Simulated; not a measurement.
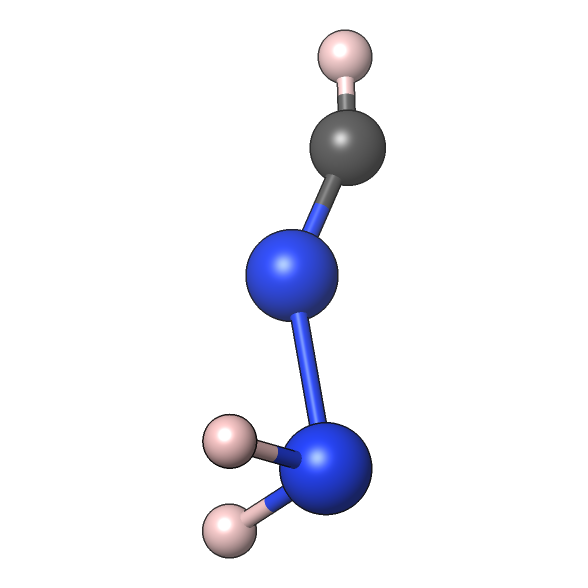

Rendered structure (ball-and-stick style). Every bond is drawn as one stick, whatever its order. Colours: carbon dark grey, silicon blue, hydrogen pink.

Charge −1, singlet. Computed geometry: PBE-D4/def2-SVPD optimisation. No frequency run is at hand to confirm it as a minimum.

Identify the structure.

It has 6 atoms: 1 carbon, 3 hydrogen and 2 silicon (CH₃Si₂⁻). This geometry has Cs symmetry. Coordination: 1 C bent; 1 Si bent; 1 Si trigonal pyramidal.

The calculation behind this (6 atoms in its input) needed 9 s on 2 threads of Intel Xeon 6975P-C. The host was shared, so the time is rough. The program was a development build.
